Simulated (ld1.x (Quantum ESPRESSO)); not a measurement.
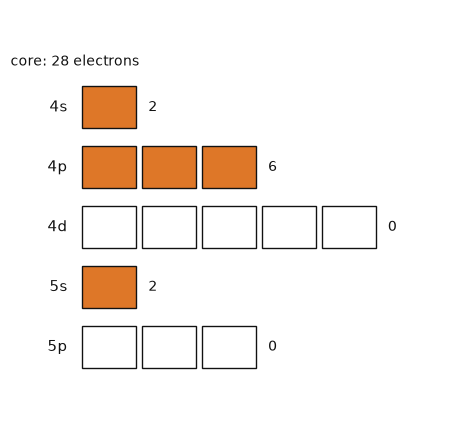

Fig. 1: The valence shells of the reference configuration: a box for each of the 2l + 1 orbitals, shaded by the share of the shell that is filled, with the electron count at the right.

Sr: pseudopotential generation (part 1 of 2)

- system: strontium (Sr, Z = 38), core [Ar] 3d10, reference valence 4s2 4p6 4d0 5s2 5p0, valence charge 10.
- method: RRKJ potential, LDA (PZ), scalar-relativistic, made with ld1.x (Quantum ESPRESSO) 7.5

### The input
```
 &input
   title='Sr', zed=38., rel=1, dft='PZ', iswitch=3,
   config='[Kr] 4d0 5s2 5p0',
   nld=3, rlderiv=3.40, eminld=-5.0, emaxld=5.0, deld=0.02
 /
 &inputp
   pseudotype=2, tm=.false., rho0=0.02, lloc=-1, rcloc=2.15,
   nlcc=.true., new_core_ps=.true.,
   file_pseudopw='Sr.UPF', file_wfcaegen='ae.wfc', file_wfcncgen='nc.wfc', file_beta='beta', file_chi='chi'
 /
3
4S  1  0   2.00   0.00  1.30  1.30  0.0
4P  2  1   6.00   0.00  1.55  1.55  0.0
4D  3  2   0.00   0.00  3.15  3.15  0.0
 &test
   configts(1)='4s2 4p6 4d0 5s2 5p0'
 /
```

### Input of the test run
```
 &input
   title='Sr', zed=38., rel=1, dft='PZ', iswitch=2,
   config='[Kr] 4d0 5s2 5p0'
 /
 &test
   file_pseudo='Sr.UPF', nconf=10,
   configts(1)='4s2 4p6 4d0 5s2 5p0',
   configts(2)='4s2 4p6 4d0 5s1 5p0',
   configts(3)='4s2 4p6 4d0 5s0 5p0',
   configts(4)='4s2 4p6 4d0 5s1.5 5p0',
   configts(5)='4s2 4p5 4d0 5s2 5p0',
   configts(6)='4s2 4p6 4d1 5s0 5p0',
   configts(7)='4s2 4p6 4d0 5s0 5p2',
   configts(8)='4s2 4p6 4d1 5s1 5p0',
   configts(9)='4s2 4p6 4d0 5s1 5p0', lsdts(9)=1,
   configts(10)='4s2 4p6 4d0 5s1.5 5p0', lsdts(10)=1
 /
```

Hardware: 1 CPU thread, shared host.

Run as:
```bash
ld1.x < Sr.in > Sr.out
```

### Output
```
     Program LD1 v.7.5
     --------------------------- All-electron run ----------------------------

     Sr
     scalar relativistic calculation

     atomic number is 38.00
     dft =PZ   lsd =0 sic =0 latt =0  beta=0.20 tr2=1.0E-14
     Exchange-correlation= PZ
                           (   1   1   0   0   0   0   0)
     mesh =1221 r(mesh) = 100.72700 a.u. xmin = -7.00 dx = 0.01250
     1 Ry =  13.60569312 eV, c = 137.03599908

     n l     nl                  e(Ry)          e(Ha)          e(eV)
     1 0     1S 1( 2.00)     -1169.5780      -584.7890    -15912.9200
     2 0     2S 1( 2.00)      -158.4010       -79.2005     -2155.1551
     2 1     2P 1( 6.00)      -140.8703       -70.4352     -1916.6387
     3 0     3S 1( 2.00)       -24.4531       -12.2266      -332.7019
     3 1     3P 1( 6.00)       -18.7969        -9.3984      -255.7447
     4 0     4S 1( 2.00)        -3.0069        -1.5034       -40.9107
     4 1     4P 1( 6.00)        -1.6798        -0.8399       -22.8544
     3 2     3D 1(10.00)        -9.4247        -4.7124      -128.2301
     4 2     4D 1( 0.00)        -0.1033        -0.0516        -1.4052
     5 0     5S 1( 2.00)        -0.2679        -0.1340        -3.6456
     5 1     5P 1( 0.00)        -0.0970        -0.0485        -1.3204

     final scf error:  7.5E-15 reached in  29 iterations

     Etot =   -6351.628563 Ry,   -3175.814281 Ha,  -86418.309059 eV

     Ekin =    6511.440608 Ry,    3255.720304 Ha,   88592.662697 eV
     Encl =  -15304.397763 Ry,   -7652.198882 Ha, -208226.939399 eV
     Eh   =    2643.716576 Ry,    1321.858288 Ha,   35969.596440 eV
     Exc  =    -202.387984 Ry,    -101.193992 Ha,   -2753.628797 eV

     normalization and overlap integrals

     s(1S/1S) =  1.000000  <r> =   0.0392  <r2> =    0.0021  r(max) =   0.0257
     s(2S/2S) =  1.000000  <r> =   0.1727  <r2> =    0.0352  r(max) =   0.1459
     s(2P/2P) =  1.000000  <r> =   0.1505  <r2> =    0.0277  r(max) =   0.1165
     s(3S/3S) =  1.000000  <r> =   0.4931  <r2> =    0.2792  r(max) =   0.4382
     s(3P/3P) =  1.000000  <r> =   0.4992  <r2> =    0.2911  r(max) =   0.4328
     s(4S/4S) =  1.000000  <r> =   1.3557  <r2> =    2.0925  r(max) =   1.1911
     s(4P/4P) =  1.000000  <r> =   1.5695  <r2> =    2.8460  r(max) =   1.3164
     s(3D/3D) =  1.000000  <r> =   0.4986  <r2> =    0.3033  r(max) =   0.3772
     s(4D/4D) =  1.000000  <r> =   3.4567  <r2> =   15.4589  r(max) =   2.1434
     s(5S/5S) =  1.000000  <r> =   4.2710  <r2> =   20.8157  r(max) =   3.6234
     s(5P/5P) =  1.000000  <r> =   5.8398  <r2> =   39.2658  r(max) =   4.8303

     ------------------------ End of All-electron run ------------------------

     --------------------- Generating NC pseudopotential ---------------------

      Generating local potential from pseudized AE potential:
      Matching radius rcloc =   2.1500

      Local pseudo, rcloc= 2.143 Estimated cut-off energy=     5.38 Ry

      Computing core charge for nlcc:

       r > 0.88 : true rho core
      Core charge pseudized with two Bessel functions
      Integrated core pseudo-charge :  15.75

      Wfc   4S  rcut= 1.300  Estimated cut-off energy=       27.33 Ry
      Using 4 Bessel functions for this wfc, rho(0) = 0.020
      This function has    0 nodes for 0 < r <    1.300

      Wfc   4P  rcut= 1.549  Estimated cut-off energy=       73.47 Ry
      This function has    0 nodes for 0 < r <    1.549

      Wfc   4D  rcut= 3.119  Estimated cut-off energy=       23.82 Ry
      This function has    0 nodes for 0 < r <    3.119

     ------------------- End of pseudopotential generation -------------------

     --------------------------- All-electron run ----------------------------

     Sr
     scalar relativistic calculation

     atomic number is 38.00
     dft =PZ   lsd =0 sic =0 latt =0  beta=0.20 tr2=1.0E-14
     Exchange-correlation= PZ
                           (   1   1   0   0   0   0   0)
     mesh =1221 r(mesh) = 100.72700 a.u. xmin = -7.00 dx = 0.01250
     1 Ry =  13.60569312 eV, c = 137.03599908

     n l     nl                  e(Ry)          e(Ha)          e(eV)
     1 0     1S 1( 2.00)     -1169.5780      -584.7890    -15912.9200
     2 0     2S 1( 2.00)      -158.4010       -79.2005     -2155.1551
     2 1     2P 1( 6.00)      -140.8703       -70.4352     -1916.6387
     3 0     3S 1( 2.00)       -24.4531       -12.2266      -332.7019
     3 1     3P 1( 6.00)       -18.7969        -9.3984      -255.7447
     4 0     4S 1( 2.00)        -3.0069        -1.5034       -40.9107
     4 1     4P 1( 6.00)        -1.6798        -0.8399       -22.8544
     3 2     3D 1(10.00)        -9.4247        -4.7124      -128.2301
     4 2     4D 1( 0.00)        -0.1033        -0.0516        -1.4052
     5 0     5S 1( 2.00)        -0.2679        -0.1340        -3.6456
     5 1     5P 1( 0.00)        -0.0970        -0.0485        -1.3204

     final scf error:  7.5E-15 reached in  29 iterations

     Etot =   -6351.628563 Ry,   -3175.814281 Ha,  -86418.309059 eV

     Ekin =    6511.440608 Ry,    3255.720304 Ha,   88592.662697 eV
     Encl =  -15304.397763 Ry,   -7652.198882 Ha, -208226.939399 eV
     Eh   =    2643.716576 Ry,    1321.858288 Ha,   35969.596440 eV
     Exc  =    -202.387984 Ry,    -101.193992 Ha,   -2753.628797 eV

     normalization and overlap integrals

     s(1S/1S) =  1.000000  <r> =   0.0392  <r2> =    0.0021  r(max) =   0.0257
     s(2S/2S) =  1.000000  <r> =   0.1727  <r2> =    0.0352  r(max) =   0.1459
     s(2P/2P) =  1.000000  <r> =   0.1505  <r2> =    0.0277  r(max) =   0.1165
     s(3S/3S) =  1.000000  <r> =   0.4931  <r2> =    0.2792  r(max) =   0.4382
     s(3P/3P) =  1.000000  <r> =   0.4992  <r2> =    0.2911  r(max) =   0.4328
     s(4S/4S) =  1.000000  <r> =   1.3557  <r2> =    2.0925  r(max) =   1.1911
     s(4P/4P) =  1.000000  <r> =   1.5695  <r2> =    2.8460  r(max) =   1.3164
     s(3D/3D) =  1.000000  <r> =   0.4986  <r2> =    0.3033  r(max) =   0.3772
     s(4D/4D) =  1.000000  <r> =   3.4567  <r2> =   15.4589  r(max) =   2.1434
     s(5S/5S) =  1.000000  <r> =   4.2710  <r2> =   20.8157  r(max) =   3.6234
     s(5P/5P) =  1.000000  <r> =   5.8398  <r2> =   39.2658  r(max) =   4.8303

     ------------------------ End of All-electron run ------------------------

     Computing logarithmic derivative in   3.38273
     Message from routine compute phi:
     negative determinant

      ld=  -0.161492 f2ae -0.074620 faenor  0.564468
     Computing logarithmic derivative in   3.38273
     Computing the partial wave expansion
     R is outside the sphere for l=    0 j= 0.00
     R is outside the sphere for l=    1 j= 0.00
     R is outside the sphere for l=    2 j= 0.00

     ---------------------- Testing the pseudopotential ----------------------

     Sr
     scalar relativistic calculation

     atomic number is 38.00   valence charge is 10.00
     dft =PZ   lsd =0 sic =0 latt =0  beta=0.20 tr2=1.0E-14
     mesh =1221 r(mesh) = 100.72700 xmin = -7.00 dx = 0.01250

     n l     nl             e AE (Ry)        e PS (Ry)    De AE-PS (Ry)
     1 0     4S   1( 2.00)       -3.00688       -3.00688       -0.00000
     2 1     4P   1( 6.00)       -1.67977       -1.67977        0.00000
     3 2     4D   1( 0.00)       -0.10328       -0.10328       -0.00000
     2 0     5S   1( 2.00)       -0.26795       -0.25998       -0.00797  !
     3 1     5P   1( 0.00)       -0.09705       -0.12616        0.02911  !

     eps = 6.4E-16  iter =  3

     Etot =   -6351.628563 Ry,   -3175.814281 Ha,  -86418.309059 eV
     Etotps =  -102.879124 Ry,     -51.439562 Ha,   -1399.741797 eV

     Ekin =      18.329189 Ry,       9.164595 Ha,     249.381322 eV
     Encl =    -115.566214 Ry,     -57.783107 Ha,   -1572.358446 eV
     Ehrt =      47.061807 Ry,      23.530903 Ha,     640.308502 eV
     Ecxc =     -51.424941 Ry,     -25.712471 Ha,    -699.671967 eV
     (Ecc =     -41.118087 Ry,     -20.559044 Ha,    -559.440078 eV)
     Epseu=      -1.278965 Ry,      -0.639483 Ha,     -17.401208 eV

     ---------------------- End of pseudopotential test ----------------------
```

### Output of the test run (extracts)
```
     ---------------------- Testing the pseudopotential ----------------------

     Sr
     scalar relativistic calculation

     atomic number is 38.00   valence charge is 10.00
     dft =PZ   lsd =0 sic =0 latt =0  beta=0.20 tr2=1.0E-14
     mesh =1221 r(mesh) = 100.72700 xmin = -7.00 dx = 0.01250

     n l     nl             e AE (Ry)        e PS (Ry)    De AE-PS (Ry)
     1 0     4S   1( 2.00)       -3.00688       -3.00688       -0.00000
     2 1     4P   1( 6.00)       -1.67977       -1.67977        0.00000
     3 2     4D   1( 0.00)       -0.10328       -0.10328        0.00000
     2 0     5S   1( 2.00)       -0.26795       -0.25998       -0.00797  !
     3 1     5P   1( 0.00)       -0.09705       -0.12616        0.02911  !

     eps = 5.7E-15  iter = 11

     Etot =   -6351.628563 Ry,   -3175.814281 Ha,  -86418.309059 eV
     Etotps =  -102.879125 Ry,     -51.439563 Ha,   -1399.741809 eV

     Ekin =      18.329188 Ry,       9.164594 Ha,     249.381308 eV
     Encl =    -115.566214 Ry,     -57.783107 Ha,   -1572.358450 eV
     Ehrt =      47.061807 Ry,      23.530904 Ha,     640.308507 eV
     Ecxc =     -51.424941 Ry,     -25.712471 Ha,    -699.671967 eV
     (Ecc =     -41.118087 Ry,     -20.559044 Ha,    -559.440078 eV)
     Epseu=      -1.278965 Ry,      -0.639483 Ha,     -17.401208 eV

     ---------------------- End of pseudopotential test ----------------------

     ---------------------- Testing the pseudopotential ----------------------

     Sr
     scalar relativistic calculation

     atomic number is 38.00   valence charge is 10.00
     dft =PZ   lsd =0 sic =0 latt =0  beta=0.20 tr2=1.0E-14
     mesh =1221 r(mesh) = 100.72700 xmin = -7.00 dx = 0.01250

     n l     nl             e AE (Ry)        e PS (Ry)    De AE-PS (Ry)
     1 0     4S   1( 2.00)       -3.47808       -3.47460       -0.00348
     2 1     4P   1( 6.00)       -2.14742       -2.14467       -0.00275
     3 2     4D   1( 0.00)       -0.51418       -0.52075        0.00657  !
     2 0     5S   1( 1.00)       -0.63115       -0.63698        0.00583  !
     3 1     5P   1( 0.00)       -0.40844       -0.53097        0.12253  !

     eps = 4.5E-15  iter = 12

     Etot =   -6351.182909 Ry,   -3175.591455 Ha,  -86412.245632 eV
     Etotps =  -102.435435 Ry,     -51.217718 Ha,   -1393.705099 eV
     dEtot_ae =       0.445654 Ry
     dEtot_ps =       0.443690 Ry,   Delta E=       0.001964 Ry

     Ekin =      18.097274 Ry,       9.048637 Ha,     246.225954 eV
     Encl =    -110.933208 Ry,     -55.466604 Ha,   -1509.323181 eV
     Ehrt =      42.718042 Ry,      21.359021 Ha,     581.208571 eV
     Ecxc =     -51.055349 Ry,     -25.527674 Ha,    -694.643411 eV
     (Ecc =     -41.118087 Ry,     -20.559044 Ha,    -559.440078 eV)
     Epseu=      -1.262195 Ry,      -0.631097 Ha,     -17.173033 eV

     ---------------------- End of pseudopotential test ----------------------

     ---------------------- Testing the pseudopotential ----------------------

     Sr
     scalar relativistic calculation

     atomic number is 38.00   valence charge is 10.00
     dft =PZ   lsd =0 sic =0 latt =0  beta=0.20 tr2=1.0E-14
     mesh =1221 r(mesh) = 100.72700 xmin = -7.00 dx = 0.01250

     n l     nl             e AE (Ry)        e PS (Ry)    De AE-PS (Ry)
     1 0     4S   1( 2.00)       -4.03178       -4.01857       -0.01321  !
     2 1     4P   1( 6.00)       -2.69398       -2.68363       -0.01035  !
     3 2     4D   1( 0.00)       -0.98484       -1.00717        0.02233  !
     2 0     5S   1( 0.00)       -0.99654       -1.06046        0.06393  !
     3 1     5P   1( 0.00)       -0.71099       -0.92429        0.21330  !

     eps = 2.4E-17  iter = 15

     Etot =   -6350.361125 Ry,   -3175.180562 Ha,  -86401.064681 eV
     Etotps =  -101.589721 Ry,     -50.794861 Ha,   -1382.198571 eV
     dEtot_ae =       1.267438 Ry
     dEtot_ps =       1.289404 Ry,   Delta E=      -0.021966 Ry

     Ekin =      17.677059 Ry,       8.838530 Ha,     240.508643 eV
     Encl =    -105.525186 Ry,     -52.762593 Ha,   -1435.743296 eV
     Ehrt =      38.134168 Ry,      19.067084 Ha,     518.841786 eV
     Ecxc =     -50.644678 Ry,     -25.322339 Ha,    -689.055944 eV
     (Ecc =     -41.118087 Ry,     -20.559044 Ha,    -559.440078 eV)
     Epseu=      -1.231085 Ry,      -0.615542 Ha,     -16.749760 eV

     ---------------------- End of pseudopotential test ----------------------

     ---------------------- Testing the pseudopotential ----------------------

     Sr
     scalar relativistic calculation

     atomic number is 38.00   valence charge is 10.00
     dft =PZ   lsd =0 sic =0 latt =0  beta=0.20 tr2=1.0E-14
     mesh =1221 r(mesh) = 100.72700 xmin = -7.00 dx = 0.01250

     n l     nl             e AE (Ry)        e PS (Ry)    De AE-PS (Ry)
     1 0     4S   1( 2.00)       -3.23068       -3.22960       -0.00108
     2 1     4P   1( 6.00)       -1.90216       -1.90135       -0.00082
     3 2     4D   1( 0.00)       -0.29834       -0.30164        0.00330
     2 0     5S   1( 1.50)       -0.44374       -0.44130       -0.00244
     3 1     5P   1( 0.00)       -0.24635       -0.32026        0.07391  !

     eps = 8.1E-15  iter = 13

     Etot =   -6351.451231 Ry,   -3175.725616 Ha,  -86415.896340 eV
     Etotps =  -102.704471 Ry,     -51.352236 Ha,   -1397.365515 eV
     dEtot_ae =       0.177332 Ry
     dEtot_ps =       0.174654 Ry,   Delta E=       0.002677 Ry

     Ekin =      18.236373 Ry,       9.118187 Ha,     248.118496 eV
     Encl =    -113.362031 Ry,     -56.681015 Ha,   -1542.369002 eV
     Ehrt =      44.941381 Ry,      22.470690 Ha,     611.458632 eV
     Ecxc =     -51.247932 Ry,     -25.623966 Ha,    -697.263641 eV
     (Ecc =     -41.118087 Ry,     -20.559044 Ha,    -559.440078 eV)
     Epseu=      -1.272261 Ry,      -0.636131 Ha,     -17.309999 eV

     ---------------------- End of pseudopotential test ----------------------

     ---------------------- Testing the pseudopotential ----------------------

     Sr
     scalar relativistic calculation

     atomic number is 38.00   valence charge is 10.00
     dft =PZ   lsd =0 sic =0 latt =0  beta=0.20 tr2=1.0E-14
     mesh =1221 r(mesh) = 100.72700 xmin = -7.00 dx = 0.01250

     n l     nl             e AE (Ry)        e PS (Ry)    De AE-PS (Ry)
     1 0     4S   1( 2.00)       -3.88205       -3.87577       -0.00628  !
     2 1     4P   1( 5.00)       -2.51293       -2.51086       -0.00207
     3 2     4D   1( 0.00)       -0.73574       -0.72963       -0.00611  !
     2 0     5S   1( 2.00)       -0.74740       -0.73462       -0.01278  !
     3 1     5P   1( 0.00)       -0.48719       -0.48719        0.00000

     eps = 1.3E-15  iter = 24

     Etot =   -6349.542692 Ry,   -3174.771346 Ha,  -86389.929343 eV
     Etotps =  -100.792965 Ry,     -50.396482 Ha,   -1371.358144 eV
     dEtot_ae =       2.085871 Ry
     dEtot_ps =       2.086161 Ry,   Delta E=      -0.000290 Ry

     Ekin =      17.352839 Ry,       8.676419 Ha,     236.097402 eV
     Encl =    -106.268423 Ry,     -53.134211 Ha,   -1445.855547 eV
     Ehrt =      39.560906 Ry,      19.780453 Ha,     538.253546 eV
     Ecxc =     -50.593000 Ry,     -25.296500 Ha,    -688.352830 eV
     (Ecc =     -41.118087 Ry,     -20.559044 Ha,    -559.440078 eV)
     Epseu=      -0.845287 Ry,      -0.422643 Ha,     -11.500715 eV

     ---------------------- End of pseudopotential test ----------------------

     ---------------------- Testing the pseudopotential ----------------------

     Sr
     scalar relativistic calculation

     atomic number is 38.00   valence charge is 10.00
     dft =PZ   lsd =0 sic =0 latt =0  beta=0.20 tr2=1.0E-14
     mesh =1221 r(mesh) = 100.72700 xmin = -7.00 dx = 0.01250

     n l     nl             e AE (Ry)        e PS (Ry)    De AE-PS (Ry)
     1 0     4S   1( 2.00)       -3.32868       -3.33588        0.00720  !
     2 1     4P   1( 6.00)       -2.00736       -2.01341        0.00604  !
     3 2     4D   1( 1.00)       -0.42251       -0.44212        0.01960  !
     2 0     5S   1( 0.00)       -0.56747       -0.59137        0.02390  !
     3 1     5P   1( 0.00)       -0.35955       -0.46741        0.10786  !

     eps = 2.8E-15  iter = 12

     Etot =   -6351.050813 Ry,   -3175.525407 Ha,  -86410.448371 eV
     Etotps =  -102.301429 Ry,     -51.150714 Ha,   -1391.881845 eV
     dEtot_ae =       0.577750 Ry
     dEtot_ps =       0.577697 Ry,   Delta E=       0.000053 Ry

     Ekin =      18.723523 Ry,       9.361762 Ha,     254.746511 eV
     Encl =    -112.427221 Ry,     -56.213610 Ha,   -1529.650267 eV
     Ehrt =      43.916589 Ry,      21.958295 Ha,     597.515633 eV
     Ecxc =     -51.188934 Ry,     -25.594467 Ha,    -696.460932 eV
     (Ecc =     -41.118087 Ry,     -20.559044 Ha,    -559.440078 eV)
     Epseu=      -1.325386 Ry,      -0.662693 Ha,     -18.032790 eV

     ---------------------- End of pseudopotential test ----------------------

     ---------------------- Testing the pseudopotential ----------------------

     Sr
     scalar relativistic calculation

     atomic number is 38.00   valence charge is 10.00
     dft =PZ   lsd =0 sic =0 latt =0  beta=0.20 tr2=1.0E-14
     mesh =1221 r(mesh) = 100.72700 xmin = -7.00 dx = 0.01250

     n l     nl             e AE (Ry)        e PS (Ry)    De AE-PS (Ry)
     1 0     4S   1( 2.00)       -3.19468       -3.33364        0.13896  !
     2 1     4P   1( 6.00)       -1.86302       -2.01256        0.14955  !
     3 2     4D   1( 0.00)       -0.23224       -0.23224        0.00000
     2 0     5S   1( 0.00)       -0.36106       -0.36106        0.00000
     3 1     5P   1( 2.00)       -0.16958       -0.14835       -0.02123  !

     eps = 1.8E-18  iter = 18

     Etot =   -6351.266420 Ry,   -3175.633210 Ha,  -86413.381859 eV
     Etotps =   -60.157462 Ry,     -30.078731 Ha,    -818.483966 eV
     dEtot_ae =       0.362143 Ry
     dEtot_ps =      42.721664 Ry,   Delta E=     -42.359521 Ry

     Ekin =     -19.039375 Ry,      -9.519687 Ha,    -259.043888 eV
     Encl =       0.000000 Ry,       0.000000 Ha,       0.000000 eV
     Ehrt =       0.000000 Ry,       0.000000 Ha,       0.000000 eV
     Ecxc =     -41.118087 Ry,     -20.559044 Ha,    -559.440078 eV
     (Ecc =     -41.118087 Ry,     -20.559044 Ha,    -559.440078 eV)

     ---------------------- End of pseudopotential test ----------------------
```

(Continued in part 2.) Outcome of the run: generated, with a ghost state.

Time and hardware: the run behind this took 1.6 s on one thread (processor not recorded).
